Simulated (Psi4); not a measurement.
# C2H5NO (N-methylformamide) at HF/STO-3G

Aim: the energy change on altering one bond length of C2H5NO (N-methylformamide) at HF/STO-3G, from 2 runs. Input form: a Python script.

The calculation is run with Psi4 1.11.

2 further runs of the same task are left out: 2 set aside as unsound or not needed.

## Step 1: The molecule

The species is C2H5NO (9 atoms), meant as a singlet with charge 0. As SMILES, `CNC=O`. Geometry: relaxed at PBE0-D4/def2-TZVP. This is one conformer, not always the lowest.

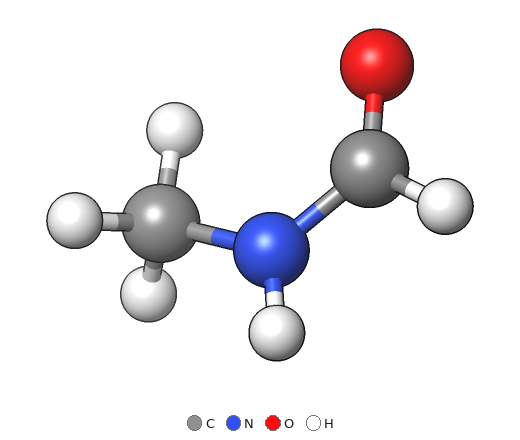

Viewed from a chosen angle; carbon grey, nitrogen blue, oxygen red, hydrogen white.

## Step 2: Energy and gradient at HF/STO-3G

Contents of calc.py:

```python
import psi4

psi4.set_memory(1600000000)
psi4.set_num_threads(1)
psi4.core.set_output_file('output.dat', False)

mol = psi4.geometry("""
0 1
C     -0.320000     0.595900    -0.882400
N     -0.338700    -0.404500     0.154300
C      0.657300    -0.546900     1.055200
O      1.660900     0.125800     1.103700
H     -0.361800     0.139400    -1.874400
H     -1.155500     1.292800    -0.777800
H      0.613100     1.148900    -0.787900
H     -1.123200    -1.028900     0.223800
H      0.456500    -1.368700     1.768300
units angstrom
symmetry c1
""")

psi4.set_options({
    'basis': 'STO-3G',
    'puream': True,
    'e_convergence': 1e-09,
    'd_convergence': 1e-08,
    'scf_type': 'pk',
})

E, wfn = psi4.gradient("scf", return_wfn=True)
psi4.oeprop(wfn, "DIPOLE", "QUADRUPOLE", "MAYER_INDICES")
print('gradient / Eh bohr^-1')
print(E.np.round(6))
print(f'energy = {wfn.energy():.10f} Eh')
for k, v in sorted(psi4.core.scalar_variables().items()):
    print(f'{k:45s} {v:18.10f}')
```

The run is started by

```sh
python calc.py
```

output.dat:

```text
[...]
  Running in c1 symmetry.
[...]
  Nuclear repulsion =  122.004319125453534
[...]
  Multiplicity = 1
[...]
  Nalpha       = 16
  Nbeta        = 16
[...]
    Number of basis functions: 25
[...]
   @RHF iter   1:  -205.11740540826710   -2.51498e+00   1.76680e-02 ADIIS/DIIS
[...]
   @RHF iter  11:  -205.26444094388907   -6.22435e-12   9.74785e-09 DIIS
[...]
    Orbital Energies [Eh]
    ---------------------
    Doubly Occupied:
       1A    -20.223891     2A    -15.355194     3A    -11.149134
       4A    -11.092704     5A     -1.316707     6A     -1.163041
       7A     -0.915459     8A     -0.743439     9A     -0.686574
      10A     -0.585418    11A     -0.564483    12A     -0.524688
      13A     -0.485372    14A     -0.473519    15A     -0.324946
      16A     -0.289994
[...]
  @RHF Final Energy:  -205.26444094388907
   => Energetics <=
    Nuclear Repulsion Energy =            122.0043191254535344
    One-Electron Energy =                -522.7483938196594409
    Two-Electron Energy =                 195.4796337503168218
    Total Energy =                       -205.2644409438890705
[...]
  -Total Gradient:
     Atom            X                  Y                   Z
    ------   -----------------  -----------------  -----------------
       1        0.001202512169    -0.011238435843     0.012483248086
       2        0.035887794812     0.002597067591     0.024591196646
       3       -0.030001741658     0.019703979856    -0.043416730776
       4       -0.021323464016    -0.015336821265     0.000091662007
       5        0.000370834964    -0.001911587135     0.000288593731
       6       -0.000742098127    -0.000271683362     0.001844482797
       7        0.000282408848    -0.000610835487     0.000870976000
       8        0.011815243926     0.006520740403     0.001929205172
       9        0.002508509082     0.000547575242     0.001317366339
[...]
 Multipole Moments:
 ------------------------------------------------------------------------------------
     Multipole            Electronic (a.u.)      Nuclear  (a.u.)        Total (a.u.)
 ------------------------------------------------------------------------------------
 L = 1.  Multiply by 2.5417464519 to convert [e a0] to [Debye]
 Dipole X            :          2.4340821           -3.3928353           -0.9587532
 Dipole Y            :         -0.7938180            0.4024922           -0.3913257
 Dipole Z            :          2.6658970           -2.9752147           -0.3093177
 Magnitude           :                                                    1.0807502
 L = 2.  Multiply by 1.3450342976 to convert [e a0^2] to [Debye ang]
 Quadrupole XX       :       -108.5483199           90.8897972          -17.6585227
 Quadrupole XY       :          1.9911289           -1.8306132            0.1605157
[...]
```

The script printed:

```text
gradient / Eh bohr^-1
[[ 1.2030e-03 -1.1238e-02  1.2483e-02]
 [ 3.5888e-02  2.5970e-03  2.4591e-02]
 [-3.0002e-02  1.9704e-02 -4.3417e-02]
 [-2.1323e-02 -1.5337e-02  9.2000e-05]
 [ 3.7100e-04 -1.9120e-03  2.8900e-04]
 [-7.4200e-04 -2.7200e-04  1.8440e-03]
 [ 2.8200e-04 -6.1100e-04  8.7100e-04]
 [ 1.1815e-02  6.5210e-03  1.9290e-03]
 [ 2.5090e-03  5.4800e-04  1.3170e-03]]
energy = -205.2644409439 Eh
CURRENT ENERGY                                   -205.2644409439
CURRENT REFERENCE ENERGY                         -205.2644409439
DD SOLVATION ENERGY                                 0.0000000000
HF KINETIC ENERGY                                 203.4893234924
HF POTENTIAL ENERGY                              -408.7537644363
HF TOTAL ENERGY                                  -205.2644409439
HF VIRIAL RATIO                                     2.0087233935
NUCLEAR REPULSION ENERGY                          122.0043191255
ONE-ELECTRON ENERGY                              -522.7483938197
PCM POLARIZATION ENERGY                             0.0000000000
PE ENERGY                                           0.0000000000
SCF ITERATION ENERGY                             -205.2644409439
SCF ITERATIONS                                     11.0000000000
SCF TOTAL ENERGY                                 -205.2644409439
TWO-ELECTRON ENERGY                               195.4796337503
```

Wall time 1.6 s (1 thread of Intel Xeon Platinum 8488C (Sapphire Rapids), shared host); peak memory 0.18 GiB.

## Step 3: The distorted shape, same level

Contents of c2h5no.xyz:

```xyz
9
C2H5NO
C     -1.116768     0.709815    -1.603091
N     -1.135468    -0.290585    -0.566391
C      0.657300    -0.546900     1.055200
O      1.660900     0.125800     1.103700
H     -1.158568     0.253315    -2.595091
H     -1.952268     1.406715    -1.498491
H     -0.183668     1.262815    -1.508591
H     -1.919968    -0.914985    -0.496891
H      0.456500    -1.368700     1.768300
```

Contents of job.py:

```python
import psi4

psi4.set_memory(1600000000)
psi4.set_num_threads(1)
psi4.set_output_file('c2h5no.out', False)

with open('c2h5no.xyz') as f:
    atoms = ''.join(f.readlines()[2:])
geom = psi4.geometry('0 1\n' + atoms + 'symmetry c1')

psi4.set_options({
    'basis': 'STO-3G',
    'puream': True,
    'e_convergence': 1e-09,
    'd_convergence': 1e-08,
    'scf_type': 'pk',
})

e_tot, wfn = psi4.gradient("scf", molecule=geom, return_wfn=True)
psi4.oeprop(wfn, "MULLIKEN_CHARGES", "QUADRUPOLE", "WIBERG_LOWDIN_INDICES", title="SCF")
print('gradient / Eh bohr^-1')
print(e_tot.np.round(6))
print(f'energy = {wfn.energy():.10f} Eh')
```

The run is started by

```sh
python job.py
```

c2h5no.out, shortened:

```text
[...]
  Running in c1 symmetry.
[...]
  Nuclear repulsion =  102.447569516575271
[...]
  Multiplicity = 1
[...]
  Nalpha       = 16
  Nbeta        = 16
[...]
    Number of basis functions: 25
[...]
   @RHF iter   1:  -204.75374143994421   -2.77249e+00   2.07520e-02 ADIIS/DIIS
[...]
   @RHF iter  16:  -205.00214183784800   -1.76215e-12   9.79146e-09 DIIS
[...]
  @RHF Final Energy:  -205.00214183784800
   => Energetics <=
    Nuclear Repulsion Energy =            102.4475695165752711
    One-Electron Energy =                -483.8713748036411744
    Two-Electron Energy =                 176.4216634492178741
    Total Energy =                       -205.0021418378480007
[...]
  -Total Gradient:
     Atom            X                  Y                   Z
    ------   -----------------  -----------------  -----------------
       1       -0.003014024538     0.000541271403    -0.004078767512
       2       -0.107281893722     0.005058396755    -0.084497603444
       3        0.028394889674    -0.037603869430     0.060654823652
       4        0.048709368705     0.017483970583     0.018354097568
       5       -0.001240489665    -0.003707348254     0.005745650790
       6        0.000200851034    -0.005927743977     0.003944862055
       7       -0.000096251035    -0.005179454294     0.005515589822
       8        0.018762588083     0.019851008914    -0.007437561471
       9        0.015564961463     0.009483768300     0.001798908539
[...]
 Multipole Moments:
 ------------------------------------------------------------------------------------
[...]
  Mulliken Charges: (a.u.)
   Center  Symbol    Alpha    Beta     Spin     Total
       1     C     3.04159  3.04159  0.00000 -0.08317
       2     N     3.69575  3.69575  0.00000 -0.39150
       3     C     2.89172  2.89172  0.00000  0.21656
       4     O     4.07944  4.07944  0.00000 -0.15888
       5     H     0.47588  0.47588  0.00000  0.04825
       6     H     0.47637  0.47637  0.00000  0.04727
       7     H     0.46654  0.46654  0.00000  0.06691
       8     H     0.42843  0.42843  0.00000  0.14315
       9     H     0.44429  0.44429  0.00000  0.11141
   Total alpha = 16.00000, Total beta = 16.00000, Total charge =  0.00000
[...]
```

On the terminal:

```text
gradient / Eh bohr^-1
[[-3.01400e-03  5.41000e-04 -4.07900e-03]
 [-1.07282e-01  5.05800e-03 -8.44980e-02]
 [ 2.83950e-02 -3.76040e-02  6.06550e-02]
 [ 4.87090e-02  1.74840e-02  1.83540e-02]
 [-1.24000e-03 -3.70700e-03  5.74600e-03]
 [ 2.01000e-04 -5.92800e-03  3.94500e-03]
 [-9.60000e-05 -5.17900e-03  5.51600e-03]
 [ 1.87630e-02  1.98510e-02 -7.43800e-03]
 [ 1.55650e-02  9.48400e-03  1.79900e-03]]
energy = -205.0021418378 Eh
```

Wall time 1.6 s (1 thread of Intel Xeon Platinum 8488C (Sapphire Rapids), shared host); peak memory 0.18 GiB.

## Step 4: Outcome

Level: HF/STO-3G.

| quantity | value |
| --- | --- |
| first shape: total energy | -205.26444 Eh |
| first shape: dipole moment | 2.75 D |
| first shape: HOMO energy | -7.89 eV |
| first shape: LUMO energy | 9.27 eV |
| first shape: HOMO–LUMO gap | 17.16 eV |
| first shape: largest force on an atom | 2.897 eV/Å |
| distorted shape: total energy | -205.00214 Eh |
| distorted shape: dipole moment | 1.78 D |
| distorted shape: HOMO energy | -6.45 eV |
| distorted shape: LUMO energy | 3.50 eV |
| distorted shape: HOMO–LUMO gap | 9.96 eV |
| distorted shape: largest force on an atom | 7.027 eV/Å |
| energy change with the N2–C3 bond stretched from 1.351 to 2.431 Å | 7.138 eV |

**Reading.** One bond (distorted shape) is far stretched, which a spin-restricted single reference describes badly; a broken-symmetry solution may lie lower. With the N2–C3 bond stretched from 1.351 to 2.431 Å the energy rises by 7.14 eV (689 kJ/mol). The first shape isn't relaxed at this level, so the change isn't measured from a minimum. A restricted reference can't describe the breaking bond well at this length. The minimal basis adds a large error of its own. The largest force (first shape) is 2.90 eV/Å: the shape isn't a stationary point for this species at this level. Mulliken charges (distorted shape) run from -0.39 on N2 to +0.22 on C3.
